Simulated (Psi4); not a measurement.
**SnH₂F: single-point calculation (part 1 of 2)**

SnH₂F, multiplicity 2, computed with PBE0/def2-TZVP, UKS, dispersion D4, core potentials def2 (Psi4 1.11).

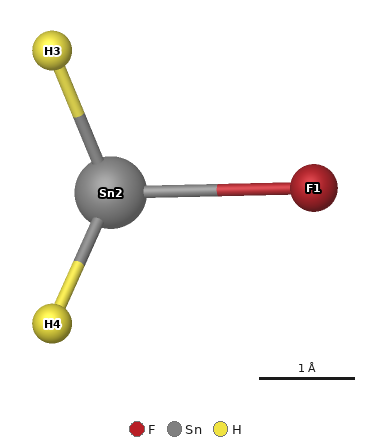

**Figure 1.** The input geometry (ball-and-stick view, seen on its broad side; atoms are numbered from 1 in the order of the input). Sticks mark near contacts.

Input file (calc.py)
```python
import psi4

psi4.set_memory(1600000000)
psi4.set_num_threads(1)
psi4.set_output_file('run.log', False)

with open('fh2sn.xyz') as f:
    atoms = ''.join(f.readlines()[2:])
mol = psi4.geometry('0 2\n' + atoms + 'symmetry c1')

options = {'basis': 'def2-TZVP', 'reference': 'uks'}
psi4.set_options(options)

psi4.set_options({'reference': 'uhf', 'stability_analysis': 'follow', 'max_attempts': 5})
psi4.energy("scf")
psi4.set_options({'reference': 'uks', 'stability_analysis': 'none', 'guess': 'read', 'guess_mix': False})

e, wfn = psi4.energy("pbe0-d4", molecule=mol, return_wfn=True)
print('E =', round(e, 9))
for k, v in sorted(psi4.core.scalar_variables().items()):
    print(f'{k:45s} {v:18.10f}')
```

File fh2sn.xyz
```
4
FH2Sn
F     -1.789760    -0.182169     0.807067
Sn     0.028300    -0.242200    -0.468300
H      1.184100    -1.054400     0.524100
H      0.395700     1.426200    -0.716700
```

Launch command:
```bash
python calc.py
```

What the program printed
```
h
    h
    h

    -----------------------------------------------------------------------

    Memory:     1.5 GiB
    Threads:    1
                ecpint, einsums, f̶o̶r̶t̶e̶, gauxc, gcp, g̶d̶m̶a̶, geometric, g̶p̶u̶_̶d̶f̶c̶c̶,
                i̶n̶t̶e̶g̶r̶a̶t̶o̶r̶x̶x̶, i̶p̶i̶, libefp, m̶d̶i̶, m̶p̶2̶d̶, m̶r̶c̶c̶, ooo,
                o̶p̶e̶n̶f̶e̶r̶m̶i̶o̶n̶p̶s̶i̶4̶, pcmsolver, p̶s̶i̶4̶f̶o̶c̶k̶c̶i̶, p̶s̶i̶x̶a̶s̶,
                p̶y̶e̶i̶n̶s̶u̶m̶s̶, r̶e̶s̶p̶, s̶i̶m̶i̶n̶t̶, s̶n̶s̶m̶p̶2̶,
                v̶2̶r̶d̶m̶_̶c̶a̶s̶s̶c̶f̶

   => Loading Basis Set <=

    Name: DEF2-TZVP
    Role: ORBITAL
    Keyword: BASIS

    !!!  WARNING: ECP capability is in beta. Please check occupations closely.  !!!

         ---------------------------------------------------------
                                   SCF
                              UHF Reference
                        1 Threads,   1525 MiB Core
         ---------------------------------------------------------

  ==> Geometry <==

    Molecular point group: c1
    Full point group: C1

    Geometry (in Angstrom), charge = 0, multiplicity = 2:

       Center              X                  Y                   Z               Mass
    ------------   -----------------  -----------------  -----------------  -----------------
         F           -1.583842039848     0.045814095535     1.098100308547    18.998403162730
         SN           0.234217960152    -0.014216904465    -0.177266691453   119.902201630000
         H            1.390017960152    -0.826416904465     0.815133308547     1.007825032230
         H            0.601617960152     1.654183095535    -0.425666691453     1.007825032230

  Running in c1 symmetry.

  Rotational constants: A =      2.98450  B =      0.20214  C =      0.19573 [cm^-1]
  Rotational constants: A =  89473.16059  B =   6059.89765  C =   5867.73296 [MHz]
  Nuclear repulsion =   63.894374916261434

  Charge       = 0
  Multiplicity = 2
  Electrons    = 33
  Nalpha       = 17
  Nbeta        = 16

  ==> Algorithm <==

  SCF Algorithm Type is DF.
  DIIS enabled.
  MOM disabled.
  Fractional occupation disabled.
  Guess Type is SAD.
  Energy threshold   = 1.00e-06
  Density threshold  = 1.00e-06
  Integral threshold = 1.00e-12

  ==> Primary Basis <==

  Basis Set: DEF2-TZVP
    Blend: DEF2-TZVP
    Number of shells: 35
    Number of basis functions: 93
    Number of Cartesian functions: 107
    Spherical Harmonics?: true
    Max angular momentum: 3

  Core potential: DEF2-TZVP
    Number of shells: 4
    Number of ECP primitives: 18
    Number of ECP core electrons: 28
    Max angular momentum: 3

   => Loading Basis Set <=

    Name: (DEF2-TZVP AUX)
    Role: JKFIT
    Keyword: DF_BASIS_SCF

  ==> Integral Setup <==

  DFHelper Memory: AOs need 0.024 GiB; user supplied 1.118 GiB.
  SCF_SUBTYPE=INCORE selected. In-core MEM_DF algorithm will be used.
  Using in-core AOs.

  ==> MemDFJK: Density-Fitted J/K Matrices <==

    J tasked:                   Yes
    K tasked:                   Yes
    wK tasked:                   No
    Memory [MiB]:              1144
    Algorithm:                 Core
    Schwarz Cutoff:           1E-12
    Mask sparsity (%):       0.9712
    Fitting Condition:        1E-10

   => Auxiliary Basis Set <=

  Basis Set: (DEF2-TZVP AUX)
    Blend: DEF2-UNIVERSAL-JKFIT
    Number of shells: 83
    Number of basis functions: 331
    Number of Cartesian functions: 442
    Spherical Harmonics?: true
    Max angular momentum: 5

  Minimum eigenvalue in the overlap matrix is 4.1680874043E-03.
  Reciprocal condition number of the overlap matrix is 9.8024227918E-04.
    Using symmetric orthogonalization.

  ==> Pre-Iterations <==

  SCF Guess: Superposition of Atomic Densities via on-the-fly atomic UHF (no occupation information).

 WARNING: Atomic UHF is not converging! Try casting from a smaller basis or call Rob at CCMST.
   -------------------------
    Irrep   Nso     Nmo
   -------------------------
     A         93      93
   -------------------------
    Total      93      93
   -------------------------

  ==> Iterations <==

                           Total Energy        Delta E     RMS |[F,P]|

   @DF-UHF iter SAD:  -311.87910915307879   -3.11879e+02   0.00000e+00
   @DF-UHF iter   1:  -313.85900235451021   -1.97989e+00   5.64189e-03 ADIIS/DIIS
   @DF-UHF iter   2:  -313.91709386561615   -5.80915e-02   4.36817e-03 ADIIS/DIIS
   @DF-UHF iter   3:  -313.96150471669887   -4.44109e-02   4.82649e-04 ADIIS/DIIS
   @DF-UHF iter   4:  -313.96290382921791   -1.39911e-03   2.12864e-04 ADIIS/DIIS
   @DF-UHF iter   5:  -313.96348004403109   -5.76215e-04   6.56025e-05 DIIS
   @DF-UHF iter   6:  -313.96359657232091   -1.16528e-04   2.42691e-05 DIIS
   @DF-UHF iter   7:  -313.96361610863767   -1.95363e-05   1.09385e-05 DIIS
   @DF-UHF iter   8:  -313.96361940025264   -3.29161e-06   3.83514e-06 DIIS
   @DF-UHF iter   9:  -313.96361979216607   -3.91913e-07   1.57852e-06 DIIS
   @DF-UHF iter  10:  -313.96361984099667   -4.88306e-08   7.11590e-07 DIIS
  Energy and wave function converged.

    Wavefunction stable under totally symmetric rotations.
    Lowest totally symmetric eigenvalue: 0.131613
    Lowest UHF->UHF stability eigenvalues:
       A 0.131613

    Stability analysis over.

  ==> Post-Iterations <==

   @Spin Contamination Metric:   7.156197195E-03
   @S^2 Expected:                7.500000000E-01
   @S^2 Observed:                7.571561972E-01
   @S   Expected:                5.000000000E-01
   @S   Observed:                5.000000000E-01

    Orbital Energies [Eh]
    ---------------------

    Alpha Occupied:

       1A    -26.184260     2A     -5.915993     3A     -4.107612
       4A     -4.103684     5A     -4.099511     6A     -1.441884
       7A     -1.371988     8A     -1.370273     9A     -1.367208
      10A     -1.366110    11A     -1.363385    12A     -0.690150
      13A     -0.543826    14A     -0.540889    15A     -0.525778
      16A     -0.491696    17A     -0.368699

    Alpha Virtual:

      18A      0.033655    19A      0.097901    20A      0.102096
      21A      0.163764    22A      0.168316    23A      0.201725
      24A      0.245532    25A      0.286554    26A      0.289504
      27A      0.311787    28A      0.381343    29A      0.430414
      30A      0.477048    31A      0.552425    32A      0.796132
      33A      0.818597    34A      0.820940    35A      0.831437
      36A      0.842264    37A      0.845257    38A      0.848182
      39A      0.875169    40A      0.950011    41A      0.976336
      42A      1.063301    43A      1.066855    44A      1.114028
      45A      1.220729    46A      1.293401    47A      1.306199
      48A      1.309813    49A      1.367250    50A      1.397148
      51A      1.850589    52A      1.891314    53A      1.937185
      54A      1.957207    55A      2.304375    56A      2.312184
      57A      2.354308    58A      2.359110    59A      2.397630
      60A      2.461035    61A      2.526308    62A      2.556662
      63A      2.584205    64A      2.631007    65A      2.652829
      66A      2.669990    67A      2.763094    68A      2.783232
      69A      2.990832    70A      3.035829    71A      3.695678
      72A      3.767307    73A      3.779651    74A      3.893784
      75A      4.382850    76A      7.503363    77A      7.503800
      78A      7.508333    79A      7.511075    80A      7.515294
      81A      7.515388    82A      7.517240    83A      8.985693
      84A      8.987811    85A      9.054794    86A      9.060316
      87A      9.206055    88A     36.775142    89A     37.351453
      90A     37.411932    91A     37.469036    92A     58.586478
      93A    113.986600

    Beta Occupied:

       1A    -26.181725     2A     -5.911006     3A     -4.103360
       4A     -4.100117     5A     -4.097839     6A     -1.434961
       7A     -1.367128     8A     -1.366146     9A     -1.362977
      10A     -1.361619    11A     -1.360622    12A     -0.645650
      13A     -0.536782    14A     -0.528484    15A     -0.510534
      16A     -0.460178

    Beta Virtual:

      17A     -0.022258    18A      0.049962    19A      0.115701
      20A      0.116553    21A      0.185404    22A      0.194096
      23A      0.215261    24A      0.266377    25A      0.296337
      26A      0.316913    27A      0.340821    28A      0.396402
      29A      0.443363    30A      0.496097    31A      0.568563
      32A      0.802461    33A      0.825766    34A      0.830084
      35A      0.854072    36A      0.854190    37A      0.862630
      38A      0.877454    39A      0.892474    40A      0.959836
      41A      0.992602    42A      1.075070    43A      1.078364
      44A      1.132648    45A      1.231429    46A      1.314861
      47A      1.316765    48A      1.332714    49A      1.387117
      50A      1.404286    51A      1.865242    52A      1.905490
      53A      1.950726    54A      1.972223    55A      2.309677
      56A      2.319391    57A      2.355721    58A      2.360756
      59A      2.405821    60A      2.470198    61A      2.535847
      62A      2.561464    63A      2.589886    64A      2.633869
      65A      2.658292    66A      2.676040    67A      2.765818
      68A      2.788981    69A      2.998976    70A      3.046863
      71A      3.706600    72A      3.771508    73A      3.780848
      74A      3.900070    75A      4.385975    76A      7.505152
      77A      7.505478    78A      7.510784    79A      7.512991
      80A      7.516294    81A      7.516370    82A      7.519599
      83A      8.988309    84A      8.990229    85A      9.059993
      86A      9.064066    87A      9.210922    88A     36.776614
      89A     37.354409    90A     37.414863    91A     37.469259
      92A     58.587908    93A    113.986775

    Final Occupation by Irrep:
              A
    DOCC [    16 ]
    SOCC [     1 ]
    NA   [    17 ]
    NB   [    16 ]

  @DF-UHF Final Energy:  -313.96361984099667

   => Energetics <=

    Nuclear Repulsion Energy =             63.8943749162614338
    One-Electron Energy =                -644.5338975012958826
    Two-Electron Energy =                 266.6759027440377849
    Total Energy =                       -313.9636198409966710

  UHF NO Occupations:
  HONO-2 :   15  A 1.9990052
  HONO-1 :   16  A 1.9979346
  HONO-0 :   17  A 1.0000000
  LUNO+0 :   18  A 0.0020654
  LUNO+1 :   19  A 0.0009948
  LUNO+2 :   20  A 0.0002678
  LUNO+3 :   21  A 0.0001023

Computation Completed

Properties will be evaluated at   0.000000,   0.000000,   0.000000 [a0]

Properties computed using the SCF density matrix

 Multipole Moments:

 ------------------------------------------------------------------------------------
     Multipole            Electronic (a.u.)      Nuclear  (a.u.)        Total (a.u.)
 ------------------------------------------------------------------------------------

 L = 1.  Multiply by 2.5417464519 to convert [e a0] to [Debye]
 Dipole X            :         14.9666123          -13.4362311            1.5303811
 Dipole Y            :         -1.8646766            1.7523830           -0.1122936
 Dipole Z            :        -13.2394007           12.0422839           -1.1971169
 Magnitude           :                                                    1.9462181

 ------------------------------------------------------------------------------------

	total time  =          3 seconds =       0.05 minutes

   => Loading Basis Set <=

    Name: DEF2-TZVP
    Role: ORBITAL
    Keyword: BASIS

    !!!  WARNING: ECP capability is in beta. Please check occupations closely.  !!!

   => PBE0-D4(BJ,EEQ)ATM: Empirical Dispersion <=
```

Timing: the Psi4 run behind this (4 atoms in its input) took 9 s (wall time) on one thread of Intel Xeon Platinum 8488C (Sapphire Rapids). The host was shared with other jobs.
